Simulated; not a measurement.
# CH8N2Si: what the fields show

The calculation's input:

```
crystal:
  periodic: [false, false, false]
  atoms:
    - {symbol: Si, position_ang: [0.057090, 0.706580, 0.691050]}
    - {symbol: N, position_ang: [1.635849, -0.366409, 0.997024]}
    - {symbol: N, position_ang: [-0.463040, -0.167934, -0.544060]}
    - {symbol: C, position_ang: [-1.531244, -0.252127, -1.477832]}
    - {symbol: H, position_ang: [1.442600, -1.010698, 0.220371]}
    - {symbol: H, position_ang: [0.723134, 2.052630, 0.582600]}
    - {symbol: H, position_ang: [-0.513657, 0.670122, 2.083973]}
    - {symbol: H, position_ang: [1.655566, -0.868937, 1.878966]}
    - {symbol: H, position_ang: [2.522494, 0.107980, 0.856754]}
    - {symbol: H, position_ang: [-1.616114, 0.629381, -2.132701]}
    - {symbol: H, position_ang: [-1.393888, -1.112647, -2.146952]}
    - {symbol: H, position_ang: [-2.518790, -0.387943, -1.009392]}
basis:
  gaussian: {orbitals: def2-TZVPP}
hamiltonian: {xc: pbe0, dispersion: d4}
output: {orbitals: {seedname: orbitals}}
```

Launched as:

```sh
dft run in.yaml --threads 4 --pin off --events-out ev --progress --plain --max-ram 9574MiB
```

The product side of a reaction path; geometry: PBE0-D4/def2-TZVP.

Computed with RKS PBE0-D4/def2-TZVPP.

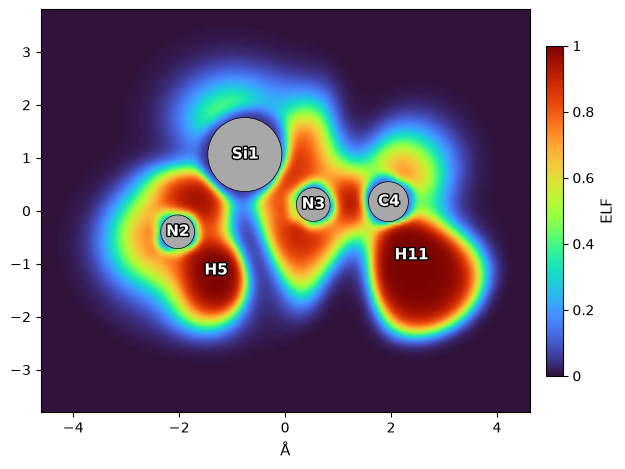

Figure 1. Electron localisation function on the plane of atoms N3, C4 and H11. Grey discs cover the atomic cores.

### Describe what can be read from this map.

The section cuts through Si, N, C and H sites.
C–N (1.42 Å): the ELF peaks at about 0.90 between the atoms; localised, covalent bonding.
Si–N (1.60 Å): the ELF peaks at about 0.85 between the atoms; a polar covalent bond.
N–H (1.03 Å): the ELF climbs to about 1 towards the hydrogen, as it does in any bond to H; an ordinary covalent bond to hydrogen.
C–H (1.10 Å): the ELF climbs to about 1 towards the hydrogen (a covalent bond by its length).
The ELF also peaks beside N3, away from the bonds: lone-pair regions.

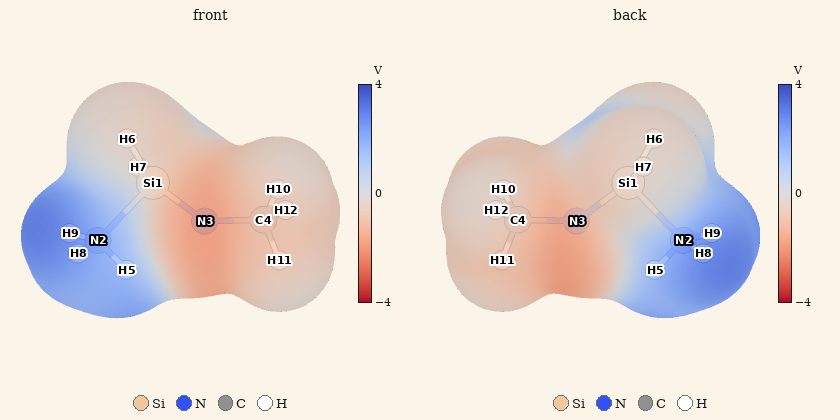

Figure 2. The molecular electrostatic potential painted on the density surface at 0.002 e/bohr³, seen from the front and from behind; red is negative and blue positive.

### Where is the surface potential most negative and most positive?

The most negative region (about −1.8 V) lies over N3, the most positive (about +3.0 V) over H8 and H9. N3 is a likely acceptor of a hydrogen bond.

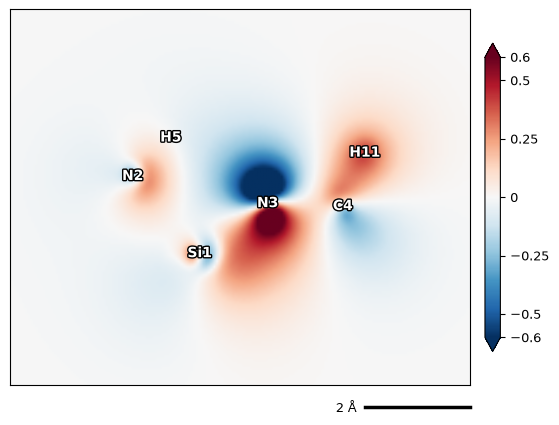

Figure 3. The HOMO−1 on the plane of atoms Si1, N3 and C4 (values in Å⁻³ᐟ²; the overall sign is arbitrary).

### What is the character of this orbital?

By Hirshfeld shares it lies mainly on N3 (about 55 %), Si1 (about 15 %) and C4 (about 10 %). Its energy is −5.62 eV.

Time and hardware: the PBE0-D4/def2-TZVPP run behind this (12 atoms in its input) took 2.4 s of wall time on 4 threads of Arm Neoverse V2. The host was shared, so the time is rough. The program was a development build.
